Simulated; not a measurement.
## Density-of-states calculation of GeSb₄Te₄ (part 1 of 2)

The run: density-of-states calculation of GeSb₄Te₄ (disordered cell, 18 atoms in the cell). Method and program: DFT PBE, scalar-relativistic, plane waves, PAW, no spin polarisation.

It belongs to a series of runs on one base structure; here: the last frame of the dynamics, relaxed in part. Figures and captions count atoms from 1; the log counts them from 0 in places.

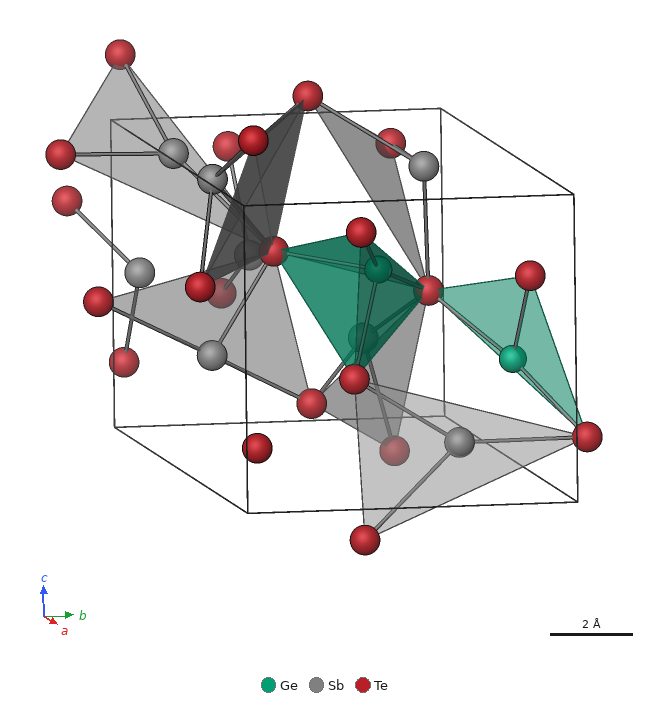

Fig. 1: The structure as given in the input (polyhedral view of the cell of the calculation, seen slightly off an axis; polyhedra are completed across the faces of the cell). An atom can appear more than once, as a periodic image.

### The input
```yaml
crystal:
  lattice:
    - [8.976892, 0.154916, -0.112582]
    - [0.16841, 8.541384, -0.209277]
    - [-0.16024, -0.214053, 7.701927]
  atoms:
    - { symbol: Ge, position: [0.6499374283, 0.5447195637, 0.6750517316] }
    - { symbol: Ge, position: [0.6845791337, 0.935005094, 0.3797832924] }
    - { symbol: Sb, position: [0.0436326701, 0.3971570667, 0.5574556458] }
    - { symbol: Sb, position: [0.8398597494, 0.7084295198, 0.1600762551] }
    - { symbol: Sb, position: [0.2180485182, 0.1015201634, 0.9474659746] }
    - { symbol: Sb, position: [0.5497742847, 0.0861827969, 0.9571222739] }
    - { symbol: Sb, position: [0.1858169425, 0.6823032551, 0.3179609966] }
    - { symbol: Sb, position: [0.4122568815, 0.133353431, 0.3441191284] }
    - { symbol: Sb, position: [0.5389098812, 0.731137377, 0.9724621115] }
    - { symbol: Sb, position: [0.0889763231, 0.0466511308, 0.5255687238] }
    - { symbol: Te, position: [0.4045930867, 0.4361286058, 0.1742872686] }
    - { symbol: Te, position: [0.9036684405, 0.0698901131, 0.1821320101] }
    - { symbol: Te, position: [0.7690405548, 0.4207274425, 0.3559266931] }
    - { symbol: Te, position: [0.1943653989, 0.769462631, 0.9495745225] }
    - { symbol: Te, position: [0.8876525142, 0.3991817771, 0.8671298905] }
    - { symbol: Te, position: [0.8303144439, 0.9326155773, 0.6909002182] }
    - { symbol: Te, position: [0.4342670424, 0.7820681952, 0.5377281763] }
    - { symbol: Te, position: [0.4369937466, 0.3141999242, 0.6830513615] }
basis:
  ecutwfc: 420
kpoints:
  mp_grid: { grid: [3, 3, 4] }
hamiltonian:
  xc: pbe
scf:
  occupations: { method: gaussian, width: 0.1 }
  n_extra_bands: 9
output:
  forces: true
  stress: true
  eigenvalues: true
  populations: true
  dos:
    method: { smearing: { sigma: 0.1, scheme: gaussian } }
    projected: true
    de: 0.02
  write_density: true
  write_potential: true
  elf: true
  volumetric_format: npy
```

Run on 2 threads of Intel Xeon @ 2.50GHz (Skylake/Cascade Lake), 189 GiB of memory available, shared host.

Run as:
```bash
dft run input.yaml --threads 2 --pin off --max-ram 5120MiB --backend cpu --events-out ev --progress --plain --runs-dir out
```

### Log
```
scf.n_extra_bands = 9 over 138 filled bands (N_el = 276.0): the run solves 147 bands
Engine: dft, x86_64-unknown-linux-gnu
Pseudopotentials: kind: paw
Pseudopotential: Ge, paw, valence charge 14, recommended cutoff 420 eV (normal), Ge.paw
Pseudopotential: Sb, paw, valence charge 15, recommended cutoff 420 eV (normal), Sb.paw
Pseudopotential: Te, paw, valence charge 16, recommended cutoff 420 eV (normal), Te.paw
Functional definition: PBE
  parameter kappa = 0.804
  parameter beta = 0.06672455060314922
  exchange = pbe_x(kappa = kappa, mu = beta*pi^2/3)
  correlation = pbe_c(beta = beta)
Crystal: 18 atoms, lattice volume = 589.798 Å³
Basis set: ecut = 420 eV, 11493 PW (Γ), exchange–correlation on 128×120×108 points (8 copies of the dense FFT grid, shifted against one another)
Bands: 147, of which v1, the nominal top of the filled ones, is band 138 counted from 1 (137 counted from 0)
Symmetry: 1 space group operations
Space group: P1 (ITA 1), of the structure as read, at distance tolerance 8.4e-5 Å
k-points: 19 of 36 (time reversal used)
Non-local potential: Ge, projectors of the file, l = 0: 2, l = 1: 2, l = 2: 3, l = 3: 1
Non-local potential: Sb, projectors of the file, l = 0: 2, l = 1: 2, l = 2: 2, l = 3: 2
Non-local potential: Te, projectors of the file, l = 0: 2, l = 1: 2, l = 2: 2, l = 3: 2
PAW form: soft (Blöchl's): semilocal exchange-correlation on the pseudo side does not see the compensation charge
PAW one-centre angular grid: Ge, 590 points (default); XC on 64 Gauss nodes
PAW one-centre angular grid: Sb, 590 points (default); XC on 64 Gauss nodes
PAW one-centre angular grid: Te, 590 points (default); XC on 64 Gauss nodes
Initial density: superposition of atomic densities (neutral atoms: chi_scale 0, normalization atom), corrected by the library's trained network
Initial wavefunctions: pseudopotential atomic-orbital guess
Functional: x = pbe(κ = 0.804, μ = 0.2195149727645171), c = pbe(β = 0.06672455060314922)
SCF iter   1: F=—  HF=-116303.764379 eV  |F-HF|=—  |Δ(HF+E_count)|=         —  Δρ=2.16e-3  dr2=7.73e-2  ethr=1.77e-3  ⟨swp⟩=6.0  Hψ=10907  notcnv=0
preconditioner: auto → LDOS  [metal: Δε(μ)=0.025 eV  Ē_g=6.255 eV  σ=0.100 eV  W_gap=0.14  n_scr=144 (ndim 8)  ℏωp=15.0 eV  f_vac=0.034  D(μ)=7.98/eV (n_scr^D=32)  β→1.0]
SCF iter   2: F=—  HF=-116303.752389 eV  |F-HF|=—  |Δ(HF+E_count)|=   1.20e-2  Δρ=9.82e-4  dr2=9.47e-3  ethr=2.80e-5  ⟨swp⟩=2.0  Hψ=5744  notcnv=0
SCF iter   3: F=—  HF=-116303.750374 eV  |F-HF|=—  |Δ(HF+E_count)|=   2.02e-3  Δρ=4.49e-4  dr2=1.97e-3  ethr=3.43e-6  ⟨swp⟩=2.1  Hψ=5397  notcnv=0
SCF iter   4: F=—  HF=-116303.749884 eV  |F-HF|=—  |Δ(HF+E_count)|=   4.90e-4  Δρ=8.69e-5  dr2=6.91e-5  ethr=7.14e-7  ⟨swp⟩=2.0  Hψ=5384  notcnv=0
SCF iter   5: F=—  HF=-116303.749907 eV  |F-HF|=—  |Δ(HF+E_count)|=   2.32e-5  Δρ=2.32e-5  dr2=4.82e-6  ethr=2.51e-8  ⟨swp⟩=2.0  Hψ=5260  notcnv=0
SCF iter   6: F=—  HF=-116303.749908 eV  |F-HF|=—  |Δ(HF+E_count)|=   1.35e-6  Δρ=8.37e-6  dr2=5.51e-7  ethr=1.75e-9  ⟨swp⟩=2.0  Hψ=5261  notcnv=0
SCF iter   7: F=-116303.749908 eV  HF=-116303.749908 eV  |F-HF|=1.00e-8  |Δ(HF+E_count)|=   6.91e-8  Δρ=2.19e-6  dr2=3.07e-8  ethr=3.62e-11  ⟨swp⟩=15.2  Hψ=25123  notcnv=0
SCF 1 converged in 7 iterations: F = -116303.749908 eV  dr2 = 3.07e-8
  greatest PAW one-centre occupation: 0.998 electrons in one spin orbital (limit 2), on the Ge atom at site 0 (counted from 0), in its partial waves of l = 2
```

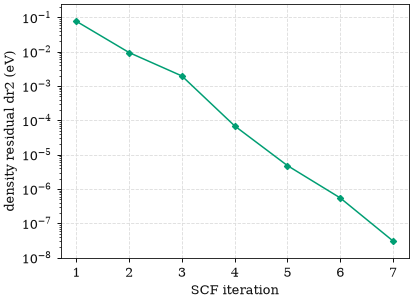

Fig. 2: Convergence of the self-consistent field: density residual dr2 against the SCF iteration. The residual falls at every step.

```
SCF converged after 7 iterations
Free energy (F): -116303.749908 eV
Harris-Foulkes:  -116303.749908 eV  (|F-HF|=1.00e-8)
Internal energy: -116303.708766 eV  (E = F + TS)
E sigma→0 (E₀):  -116303.729337 eV
Entropy (-TS):   -0.041142 eV (-2.286 meV/atom)
Fermi energy:    8.415174 eV
--- Per-component energies (eV) ---
  E_band       = -3967.135341
  E_kinetic    = 3307.050070
  E_local      = -29406.244129  (includes V_loc(G=0)·N_el)
  E_nonlocal   = 1240.689930
  E_hartree    = 15104.791127
  E_xc         = -2246.285788
  E_vxc        = -1722.341041  (∫ρ·V_xc dr)
  E_paw        = -77927.190061  (= ΣΔE_a)
  E_vpaw       = -7595.866658  (= ΣTr[D̂ρ^β])
  E_aug_tail   = -0.000868  (compensation charges beyond the density's cutoff)
  E_ewald      = -26376.519047
  E_smearing   = -0.041142  (= −TS)
  E_closure    = 0.000000  (closes the sum)
  Σ components = -116303.749908   (vs F -116303.749908, Δ=0.00e0)
--- Forces (eV/Å), atoms counted from 1 ---
  atom   1  Ge     0.00955611    -0.05743681     0.07871256
  atom   2  Ge    -0.03150808    -0.11435624     0.01859583
  atom   3  Sb     0.06027763    -0.05162220     0.04554167
  atom   4  Sb    -0.07058925     0.05532379     0.02722996
  atom   5  Sb    -0.07058759    -0.09201079     0.01414375
  atom   6  Sb     0.02960810    -0.09634069    -0.08174154
  atom   7  Sb     0.03978871    -0.11326536    -0.16287106
  atom   8  Sb    -0.02914637    -0.06963721     0.03558419
  atom   9  Sb     0.12870310     0.17572067     0.01997241
  atom  10  Sb    -0.09063761     0.06073047    -0.05927658
  atom  11  Te    -0.18449131     0.06906470    -0.00224064
  atom  12  Te     0.14562707     0.01766826     0.06006069
  atom  13  Te     0.00555080    -0.00495950    -0.08202919
  atom  14  Te    -0.07459153    -0.03775038     0.09102100
  atom  15  Te    -0.02455168     0.03943717    -0.00292694
  atom  16  Te     0.00833269     0.03730081     0.00740800
  atom  17  Te     0.04619539     0.12898337     0.01738965
  atom  18  Te     0.10247446     0.05314747    -0.02455879
  max |Σ_I F_I| component: 1.50e-5 eV/Å
--- Stress (GPa, compression-positive) ---
        0.143441       0.115962      -0.263242
        0.115962      -0.116302       0.058857
       -0.263242       0.058857       0.245419
  P = ⅓ Tr σ = 0.0909 GPa (0.909 kbar)
--- Band table (eV; the first three rows and the last of 19) ---
  k-point 0: bands = ["-28.7034", "-28.6955", "-28.6941", "-28.6840", "-28.6698", "-28.6630", "-28.6339", "-28.6331", "-28.6328", "-28.6313", "-28.6120", "-28.6103", "-28.5592", "-28.5530", "-28.5443", "-28.5392", "-28.5316", "-28.4837", "-28.4645", "-28.4519", "-28.4313", "-28.4018", "-28.3942", "-28.3923", "-28.3916", "-28.3856", "-28.3838", "-28.3754", "-28.3714", "-28.3669", "-28.3589", "-28.3569", "-28.3235", "-28.3042", "-28.2956", "-28.2610", "-28.2452", "-28.2293", "-28.1548", "-28.1447", "-21.0958", "-21.0889", "-21.0798", "-21.0582", "-21.0532", "-20.9988", "-20.9946", "-20.9415", "-20.9312", "-20.9203", "-20.9168", "-20.9133", "-20.8867", "-20.8807", "-20.8785", "-20.8689", "-20.8563", "-20.8387", "-20.8246", "-20.8030", "-20.7948", "-20.7812", "-20.7748", "-20.7688", "-20.7627", "-20.7590", "-20.7426", "-20.7356", "-20.7158", "-20.7076", "-20.6973", "-20.6891", "-20.6867", "-20.6766", "-20.6608", "-20.6600", "-20.6542", "-20.6350", "-20.5843", "-20.5666", "-16.4165", "-16.4063", "-16.3946", "-16.3938", "-16.3850", "-16.3118", "-16.2989", "-16.2850", "-16.2714", "-16.2677", "-4.3774", "-3.5253", "-3.3158", "-3.0901", "-2.8649", "-2.7152", "-2.3912", "-2.2485", "-1.9210", "-1.4759", "-0.9507", "-0.8815", "-0.5995", "-0.1753", "0.1361", "0.6740", "1.0287", "1.2502", "3.4824", "3.7774", "3.9414", "4.1062", "4.3133", "4.5302", "4.7032", "4.7552", "4.8623", "5.1124", "5.2455", "5.5339", "5.7059", "6.0636", "6.1972", "6.2755", "6.4073", "6.5737", "6.7847", "6.8287", "6.9661", "6.9942", "7.1660", "7.2792", "7.4168", "7.6253", "7.6750", "7.8420", "8.0213", "8.1089", "8.4557", "8.7693", "8.8469", "9.1665", "9.2773", "9.5984", "9.7928", "9.9514", "10.0718"]
```

Timing: the PBE single point behind this (18 atoms in its input) took 4.1 min of wall time on 2 threads of Intel Xeon at 2.5 GHz (Skylake/Cascade Lake). The machine was shared, so the time is rough. The program was a development build.
